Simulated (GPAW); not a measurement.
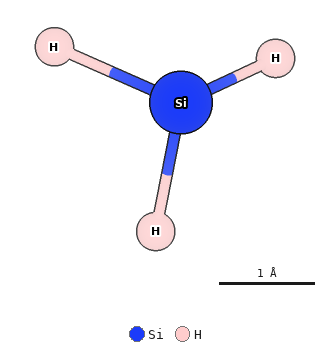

Figure 1. The structure (ball-and-stick view, seen on its broad side). Bond lengths as drawn: H–Si 1.36 to 1.66 Å.

## Property calculation of SiH$_{3}$ (charge −1)

SiH$_{3}$, charge −1, SMILES [SiH3-], computed with BLYP/sz(dzp), dispersion TS, scalar-relativistic datasets + spin-orbit (GPAW 26.7.0).

The atoms were displaced at random from an optimised geometry.

Output
```
___ ___ ___ _ _ _
 |   |   |_  | | | |
 | | | | | . | | | |
 |__ |  _|___|_____|  26.7.0
 |___|_|

units:  Angstrom and eV
cores:  1
OpenMP: False

Versions:
  Python: 3.12.14
  ASE:    3.29.0
  Numpy:  2.5.5
  Scipy:  1.18.1
  Libxc:  7.0.0

        _gpaw.cpython-312-aarch64-linux-gnu.so

Input parameters:
  basis: sz(dzp)
  charge: -1
  h: 0.2
  maxiter: 100
  mode: lcao
  poissonsolver: {name: fd}
  symmetry: off
  xc: BLYP

System changes: positions, numbers, cell, pbc, initial_charges, initial_magmoms

Initialize ...

species:
  Si:
    name:    Silicon
    Z:       14.0
    valence: 4
    core:    10
    charge:  0.0  # [|e|]
    file:    Si.BLYP
    compensation charges:
      type: gauss
      rc: 0.33  # [Å]
      lmax: 2
    cutoffs:
      filter: 1.86  # [Å]
      core: 2.06  # [Å]
    projectors
    | kind |    occ | energy [eV] | rcut [Å] |
    |------|--------|-------------|----------|
    |   3s |  2.000 |     -10.683 |    1.058 |
    |   3p |  2.000 |      -3.928 |    1.058 |
    |    s |        |      16.528 |    1.058 |
    |    p |        |      23.284 |    1.058 |
    |    d |        |       0.000 |    1.058 |

    LCAO basis set for Si:
      Name: sz(dzp)
      File: Si.dzp.basis.gz
      Number of radial functions: 2
      Number of spherical harmonics: 4
        l=0, rc=6.8594 Bohr: 3s-sz confined orbital
        l=1, rc=9.0625 Bohr: 3p-sz confined orbital
      Number of RI-basis functions 0

  H:
    name:    Hydrogen
    Z:       1.0
    valence: 1
    core:    0
    charge:  0.0  # [|e|]
    file:    H.BLYP
    compensation charges:
      type: gauss
      rc: 0.15  # [Å]
      lmax: 2
    cutoffs:
      filter: 0.85  # [Å]
      core: 0.53  # [Å]
    projectors
    | kind |    occ | energy [eV] | rcut [Å] |
    |------|--------|-------------|----------|
    |   1s |  1.000 |      -6.535 |    0.476 |
    |    s |        |      20.676 |    0.476 |
    |    p |        |       0.000 |    0.476 |

    LCAO basis set for H:
      Name: sz(dzp)
      File: H.dzp.basis.gz
      Number of radial functions: 1
      Number of spherical harmonics: 1
        l=0, rc=6.4219 Bohr: 1s-sz confined orbital
      Number of RI-basis functions 0

Reference energy: -7928.550757  # eV

Spin-paired calculation

Convergence criteria:
 Maximum [total energy] change in last 3 cyles: 0.0005 eV / valence electron
 Maximum integral of absolute [dens]ity change: 0.0001 electrons / valence electron
 Maximum integral of absolute [eigenst]ate change: 4e-08 eV^2 / valence electron
 Maximum number of scf [iter]ations: 100
 (Square brackets indicate name in SCF output, whereas a 'c' in
 the SCF output indicates the quantity has converged.)

Symmetries present (total): 1

  ( 1  0  0)
  ( 0  1  0)
  ( 0  0  1)

1 k-point (Gamma)
1 k-point in the irreducible part of the Brillouin zone
       k-points in crystal coordinates                weights
   0:     0.00000000    0.00000000    0.00000000          1/1

Wave functions: LCAO
  Diagonalizer: Serial LAPACK
  Atomic Correction: dense with blas
  Data-type: float

Occupation numbers: # Zero width

Eigensolver
   LCAO using direct dense diagonalizer

Densities:
  Coarse grid: 68*72*72 grid
  Fine grid: 136*144*144 grid
  Total Charge: -1.000000

Density mixing:
  Method: separate
  Backend: msr1
  Linear mixing parameter: 0.05
  old densities: 10
  Width of damping distribution: 1.1
  Damping of long wavelength oscillations: 1  # (no daming)

Hamiltonian:
  XC and Coulomb potentials evaluated on a 136*144*144 grid
  Using the BLYP Exchange-Correlation functional
  Interpolation: tri-quintic (5. degree polynomial)
  Poisson solver: Jacobi solver with 4 multi-grid levels
    Coarsest grid: 17 x 18 x 18 points
    Stencil: 6*3+1=19 point O(h^6) finite-difference Laplacian
    Max iterations: 1000
    Tolerance: 2.000000e-10

XC parameters: BLYP with 2 nearest neighbor stencil

Memory estimate:
  Process memory now: 108.66 MiB
  Calculator: 221.34 MiB
    Density: 123.39 MiB
      Arrays: 68.34 MiB
      Localized functions: 3.51 MiB
      Mixer: 51.54 MiB
    Hamiltonian: 95.97 MiB
      Arrays: 44.70 MiB
      XC: 0.00 MiB
      Poisson: 51.01 MiB
      vbar: 0.26 MiB
    Wavefunctions: 1.98 MiB
      C [qnM]: 0.00 MiB
      S, T [2 x qmm]: 0.00 MiB
      P [aqMi]: 0.00 MiB
      BasisFunctions: 1.98 MiB
      Eigensolver: 0.00 MiB

Total number of cores used: 1

Number of atoms: 4
Number of atomic orbitals: 7
Number of bands in calculation: 7
Number of valence electrons: 8
Bands to converge: occupied

... initialized

Initializing position-dependent things.

Density initialized from atomic densities
          .--------------------------------.
         /|                                |
        / |                                |
       /  |                                |
      /   |                                |
     /    |                                |
    /     |                                |
   /      |                                |
  /       |                                |
 *        |                                |
 |        |                                |
 |        |                                |
 |        |             H                  |
 |        |                                |
 |        |         HH Si                  |
 |        |                                |
 |        |                                |
 |        |                                |
 |        .--------------------------------.
 |       /                                /
 |      /                                /
 |     /                                /
 |    /                                /
 |   /                                /
 |  /                                /
 | /                                /
 |/                                /
 *--------------------------------*

Atomic positions and initial magnetic moments

Positions:
   0 Si     7.311400    7.328700    6.824250    ( 0.0000,  0.0000,  0.0000)
   1 H      7.248200    8.169600    8.254350    ( 0.0000,  0.0000,  0.0000)
   2 H      6.407800    6.230400    7.580450    ( 0.0000,  0.0000,  0.0000)
   3 H      6.288600    7.914700    6.145650    ( 0.0000,  0.0000,  0.0000)

Unit cell:
           periodic     x           y           z      points  spacing
  1. axis:    no    13.600000    0.000000    0.000000    68     0.2000
  2. axis:    no     0.000000   14.400000    0.000000    72     0.2000
  3. axis:    no     0.000000    0.000000   14.400000    72     0.2000

  Lengths:  13.600000  14.400000  14.400000
  Angles:   90.000000  90.000000  90.000000

Effective grid spacing dv^(1/3) = 0.2000

iter:   1 00:00:10   -12.292155        c
iter:   2 00:00:12   -12.212212        c -0.84
iter:   3 00:00:17   -11.569567        c -0.86
iter:   4 00:00:19   -11.563079        c -1.72
iter:   5 00:00:21   -11.563308        c -2.33
iter:   6 00:00:22   -11.563364c       c -3.15
iter:   7 00:00:24   -11.563367c       c -3.60
iter:   8 00:00:24   -11.563331c       c -4.36c

Converged after 8 iterations.

Dipole moment: (-7.127614, -7.325225, -7.078241) |e|*Ang

Energy contributions relative to reference atoms: (reference = -7928.550757)

Kinetic:        +12.757356
Potential:       -8.641343
External:        +0.000000
XC:             -15.631258
Entropy (-ST):   +0.000000
Local:           -0.048086
SIC:             +0.000000
--------------------------
Free energy:    -11.563331
Extrapolated:   -11.563331

 Band  Eigenvalues  Occupancy
    0     -6.65985    2.00000
    1     -2.16174    2.00000
    2     -1.08156    2.00000
    3      1.90740    2.00000
    4      7.17788    0.00000
    5      8.83579    0.00000
    6     11.18181    0.00000

Fermi level: 4.54264

Gap: 5.270 eV
Transition (v -> c):
  (s=0, k=0, n=3, [0.00, 0.00, 0.00]) -> (s=0, k=0, n=4, [0.00, 0.00, 0.00])
No difference between direct/indirect transitions

Forces in eV/Ang:
  0 Si    5.57143   -2.72085    2.85892
  1 H    -0.13442    0.44452   -0.17950
  2 H    -0.51534   -0.55277    0.00207
  3 H    -4.91475    2.84375   -2.68074

vdWTkatchenko09prl
vdW correction: -0.08149595927519651
Energy:         -11.644827437292046

Forces in eV/Ang:
  0 Si    5.57599   -2.72137    2.85155
  1 H    -0.12422    0.48214   -0.17228
  2 H    -0.53165   -0.62141    0.01731
  3 H    -4.91320    2.87529   -2.69583
Energy = -11.64483 eV
Forces (eV/Ang)
Si    5.5760   -2.7214    2.8515
H    -0.1242    0.4821   -0.1723
H    -0.5316   -0.6214    0.0173
H    -4.9132    2.8753   -2.6958
Levels with spin-orbit coupling (eV):
[-6.66  -6.66  -2.162 -2.162 -1.082 -1.082  1.907  1.907  7.178  7.178
  8.836  8.836 11.182 11.182]
```

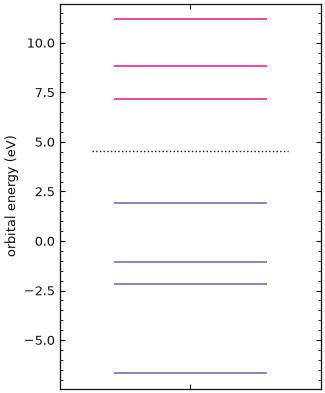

Figure 2. Orbital energies near the frontier; the dotted line parts filled from empty levels, and levels within 0.02 eV of each other stand side by side. Highest filled 1.91 eV, lowest empty 7.18 eV, 5.27 eV apart.

This output came from the following input.

The input (run.py)
```python
from ase.calculators.vdwcorrection import vdWTkatchenko09prl
from ase.io import read
from gpaw import GPAW, setup_paths
from gpaw.analyse.hirshfeld import HirshfeldPartitioning
from gpaw.analyse.vdwradii import vdWradii
from gpaw.atom.configurations import parameters
from gpaw.atom.generator import Generator
from gpaw.mpi import world
from gpaw.spinorbit import soc_eigenstates
from gpaw.utilities.adjust_cell import adjust_cell

molecule = read("mol.sdf")
adjust_cell(molecule, 6.0, h=0.2)

for symbol in ["H", "Si"]:
    Generator(symbol, xcname="BLYP", scalarrel=True, nofiles=True, txt=None).run(**parameters[symbol])
setup_paths.insert(0, ".")

calc = GPAW(mode="lcao",
            basis="sz(dzp)",
            h=0.2,
            xc="BLYP",
            charge=-1,
            maxiter=100,
            poissonsolver={"name": "fd"},
            symmetry="off",
            legacy_gpaw=True,
            txt="-")
molecule.calc = vdWTkatchenko09prl(HirshfeldPartitioning(calc), vdWradii(molecule.get_chemical_symbols(), "PBE", world=world))

energy = molecule.get_potential_energy()
print(f"Energy = {energy:.5f} eV")
forces = molecule.get_forces()
print("Forces (eV/Ang)")
for symbol, f in zip(molecule.symbols, forces):
    print(f'{symbol:2} {f[0]:9.4f} {f[1]:9.4f} {f[2]:9.4f}')

soc = soc_eigenstates(calc)
soc_levels = soc.eigenvalues()[0]
print("Levels with spin-orbit coupling (eV):")
print(soc_levels.round(3))
```

File mol.sdf
```

     RDKit          3D

  4  3  0  0  0  0  0  0  0  0999 V2000
    0.5729   -0.0427   -0.3764 Si  0  0  0  0  0  3  0  0  0  0  0  0
    0.5097    0.7982    1.0537 H   0  0  0  0  0  0  0  0  0  0  0  0
   -0.3307   -1.1410    0.3798 H   0  0  0  0  0  0  0  0  0  0  0  0
   -0.4499    0.5433   -1.0550 H   0  0  0  0  0  0  0  0  0  0  0  0
  2  1  1  0
  3  1  1  0
  4  1  1  0
M  CHG  1   1  -1
M  END
$$$$
```

Command:
```bash
OMP_NUM_THREADS=1 python run.py
```

Summary

```csv
quantity,value
outcome,converged
energy relative to the program's reference atoms,−11.6448 eV
dispersion energy,−0.002995 hartree
basis functions,7
largest force,6.829 eV/Å
HOMO,1.91 eV
LUMO,7.18 eV
hardware,"1 thread of Arm Neoverse V2, 24 GiB of memory available, shared host"
wall time,27 s
peak memory,0.81 GiB
```

Notes

Further notes kept with the run: highest occupied level above vacuum; datasets made with stock radii, not tested.
